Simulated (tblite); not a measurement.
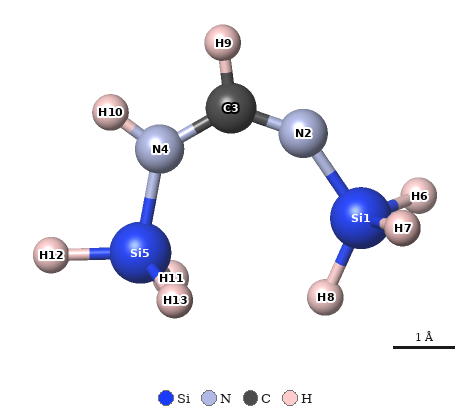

*The structure as given in the input (ball-and-stick view, seen at a tilt; atoms are numbered from 1 in the order of the input).*

CH$_{8}$N$_{2}$Si$_{2}$: frequency calculation

CH$_{8}$N$_{2}$Si$_{2}$, SMILES [SiH3]N=CN[SiH3], computed with GFN2-xTB, R-SCC, ALPB solvent acetone (tblite 0.8.0).

The geometry was optimised with GFN2-xTB.

**What the program printed**
```
E = -15.57373062 Eh, max gradient 6.79e-05 Eh/bohr
mode   frequency/cm^-1   IR/(km/mol)
   1          34.07          0.201
   2         101.92          4.536
   3         141.68          0.021
   4         191.03          2.448
   5         207.09          4.100
   6         321.35         18.263
   7         486.68        104.988
   8         539.54         11.497
   9         575.54         20.152
  10         578.13        168.012
  11         614.58        178.334
  12         686.11          6.454
  13         720.24          9.199
  14         763.45        397.134
  15         771.23        198.136
  16         774.60        261.495
  17         782.08        341.028
  18         802.83         99.440
  19         831.94        271.420
  20         840.51        550.506
  21         884.07          0.300
  22        1214.52         73.929
  23        1333.82        472.601
  24        1382.29         28.567
  25        1732.99       1071.638
  26        2112.53        668.393
  27        2157.25        609.206
  28        2192.69        210.783
  29        2233.05        440.670
  30        2255.88        442.767
  31        2272.29        116.479
  32        2866.07        152.724
  33        3429.16         37.467
imaginary modes: 0, zero-point energy 0.083908 Eh = 220.2995 kJ/mol
```

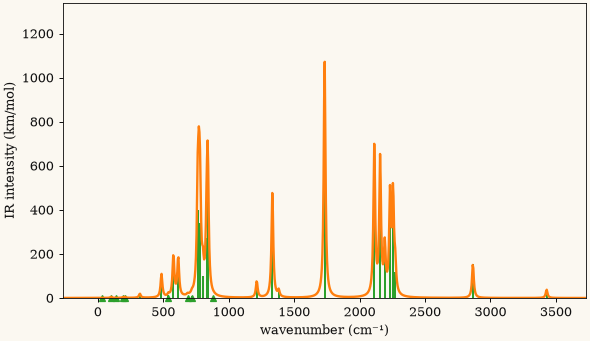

*Harmonic infrared spectrum, unscaled: sticks (degenerate modes added up, dark ones marked on the axis) with a Lorentzian envelope of 16 cm⁻¹ full width, scaled to the tallest stick.*

33 modes from 34 to 3429 cm⁻¹, none imaginary. The strongest line is at 1733 cm⁻¹ (1072 km/mol).

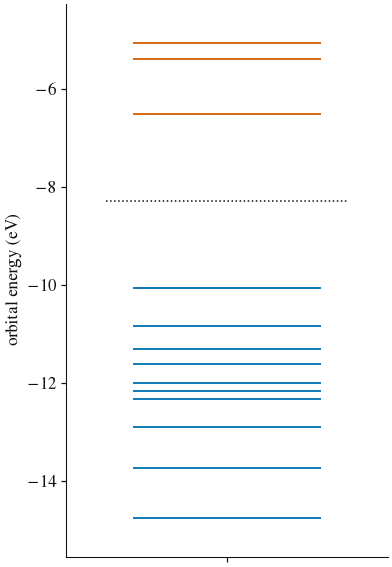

*Orbital energies near the frontier; the dotted line parts filled from empty levels, and levels within 0.02 eV of each other stand side by side.*

Highest filled −10.07 eV, lowest empty −6.52 eV, 3.55 eV apart.

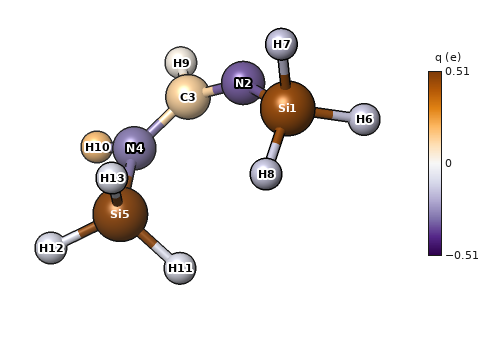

*Mulliken charges, as the colour of each atom (ball-and-stick view, seen at a tilt; atoms are numbered from 1 in the order of the input).*

By element: Si +0.47 to +0.49, N −0.35 to −0.31, C +0.14 and H −0.14 to +0.20 e.

This output came from the following input.

**Input file (job.py)**
```python
"""GFN2-xTB harmonic vibrations"""
import json
import numpy as np
from tblite.interface import Calculator
from tblite.interface import symbols_to_numbers
from ase.data import atomic_masses

symbols = list(map(str, np.loadtxt("input.xyz", skiprows=2, usecols=0, dtype=str, ndmin=1)))
numbers = np.array(symbols_to_numbers(symbols))
positions = np.loadtxt("input.xyz", skiprows=2, usecols=(1, 2, 3), ndmin=2) / 0.52917721

calc = Calculator("GFN2-xTB", numbers, positions, charge=0, uhf=0)
calc.set("verbosity", 0)
calc.set("accuracy", 0.1)
calc.add("alpb-solvation", "acetone")
wfn = calc.singlepoint()
h = 0.005  # bohr
n = positions.size
H, D = np.zeros((n, n)), np.zeros((n, 3))
for a in range(n):
    g, d = [], []
    for sign in (1, -1):
        x = positions.ravel().copy()
        x[a] += sign * h
        calc.update(x.reshape(-1, 3))
        y = calc.singlepoint()
        g.append(y.get('gradient').ravel())
        d.append(y.get('dipole'))
    H[a], D[a] = (g[0] - g[1]) / (2 * h), (d[0] - d[1]) / (2 * h)
mass = np.repeat(atomic_masses[numbers], 3)
H = (H + H.T) / 2 / np.sqrt(np.outer(mass, mass))
# project out translations and rotations
com = positions - atomic_masses[numbers] @ positions / atomic_masses[numbers].sum()
T = [np.tile(v, len(numbers)) for v in np.eye(3)] + [np.cross(com, v).ravel() for v in np.eye(3)]
U, sv, _ = np.linalg.svd((np.array(T) * np.sqrt(mass)).T)
Q = U[:, (sv > 1e-3 * sv.max()).sum():]
w, V = np.linalg.eigh(Q.T @ H @ Q)
freq = np.sign(w) * np.sqrt(np.abs(w)) * 5140.487
inten = (((Q @ V).T / np.sqrt(mass)) @ D) ** 2
inten = inten.sum(axis=1) * 974.88
print(f"E = {wfn.get('energy'):.8f} Eh, max gradient {np.abs(wfn.get('gradient')).max():.2e} Eh/bohr")
print("mode   frequency/cm^-1   IR/(km/mol)")
for i, (v, s) in enumerate(zip(freq, inten), 1):
    print(f"{i:4d} {v:14.2f} {s:14.3f}")
zpe = freq[freq > 0].sum() / 2 / 219474.63
print(f"imaginary modes: {(freq < -10).sum()}, zero-point energy {zpe:.6f} Eh = {zpe * 2625.4996:.4f} kJ/mol")
out = {k: np.asarray(wfn.get(k)).tolist() for k in ("energy", "gradient", "charges", "dipole", "orbital-energies", "orbital-occupations")}
out.update(symbols=symbols, positions=(positions * 0.529177210903).tolist(), frequencies=freq.tolist(), intensities=inten.tolist(), zpe=zpe)
json.dump(out, open("results.json", "w"))
```

**File input.xyz**
```
13

Si    -1.812801     0.902487    -0.449838
N     -0.478116     1.372188     0.486695
C      0.658368     1.007729     0.878027
N      1.348329    -0.136475     0.635526
Si     0.933454    -1.532705    -0.332714
H     -2.956338     1.095578     0.452880
H     -1.839768     1.863914    -1.561473
H     -1.925182    -0.450256    -1.025433
H      1.203777     1.707576     1.520760
H      2.247679    -0.158252     1.094096
H     -0.213839    -2.225557     0.252406
H      2.144769    -2.349613    -0.215891
H      0.710168    -1.131214    -1.720341
```

Launched with:
```bash
python job.py
```

**Key numbers**

```csv
quantity,value
outcome,converged
total energy,−15.573731 hartree
basis functions,38
largest force,0.004 eV/Å
HOMO,−10.07 eV
LUMO,−6.52 eV
zero-point energy,0.083908 hartree
dipole moment,4.00 D
"wavenumbers, lowest and highest",34 and 3429 cm⁻¹
hardware,"1 thread of AMD EPYC (Zen 3), 189 GiB of memory available, shared host"
wall time,1.5 s
peak memory,0.067 GiB
```
